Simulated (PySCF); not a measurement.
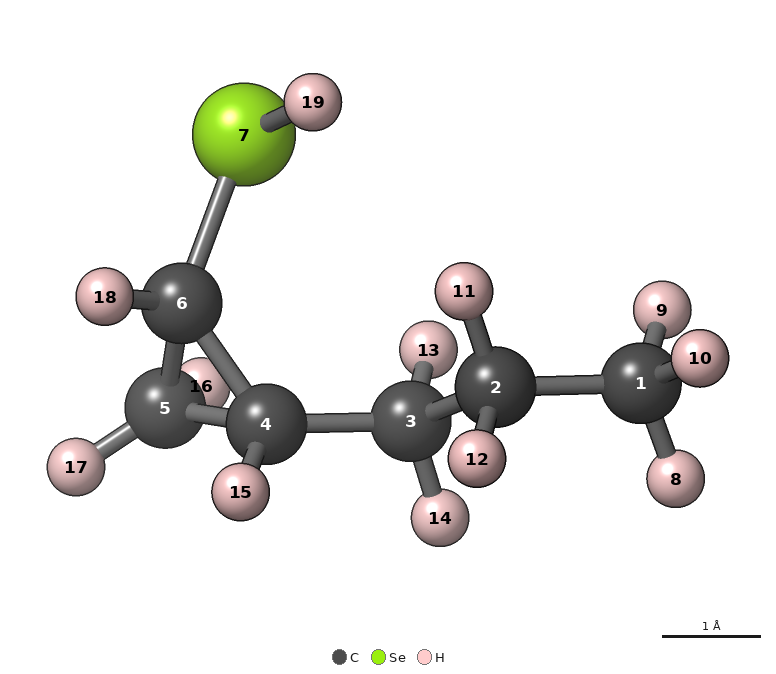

The atoms are numbered. Computed geometry: PBE0-D3(BJ)/def2-SVP optimisation. No frequency run is at hand to confirm it as a minimum.

Estimate the angles C1–C2–C3, C1–C2–H12, C2–C1–H9, C2–C1–H10, C3–C4–C5, C3–C4–C6, C4–C5–C6, C4–C5–H16, C4–C5–H17, C4–C6–Se7, C6–C4–H15, Se7–C6–H18.

```
     angle  degrees
  C1–C2–C3    113.2
 C1–C2–H12    109.8
  C2–C1–H9    111.1
 C2–C1–H10    111.7
  C3–C4–C5    121.4
  C3–C4–C6    122.8
  C4–C5–C6     60.3
 C4–C5–H16    116.8
 C4–C5–H17    119.8
 C4–C6–Se7    123.2
 C6–C4–H15    113.0
Se7–C6–H18    112.9
```

Time and hardware: the PBE0-D3(BJ)/def2-SVP geometry optimisation behind this (19 atoms in its input) took 69 s of wall time on one thread (processor not recorded).
